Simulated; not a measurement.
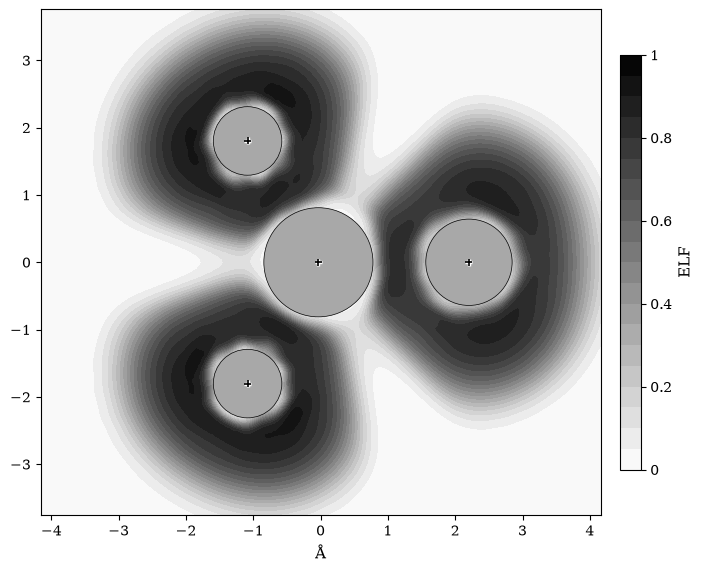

The ELF on a plane through atoms (crosses mark nuclei in the plane; grey discs cover the cores).

Level of theory: RKS PBE0-D4/def2-TZVP.

Candidates:
A. C10H26GaN
B. AlBrCl2
C. CH2InNS

Q: Which candidate gave the map?

A: Candidate B: AlBrCl2 on the molecular plane, which holds Al, Cl and Br. Al–Cl (2.09 Å): the ELF peaks at about 0.85 in the valence shell of Cl, 1.0 Å from its nucleus, and is about 0.85 at the midpoint. Al–Br (2.24 Å): the ELF peaks at about 0.85 in the valence shell of Br, 1.1 Å from its nucleus, and is about 0.80 at the midpoint.

Cost: 3 timed runs behind this (PBE0-D4/def2-TZVP single point; inputs of 4 to 38 atoms) took 1.6 to 49 s of wall time each, on 4 threads of Arm Neoverse V1 or Arm Neoverse V2. The hosts were shared, and the program was a development build.
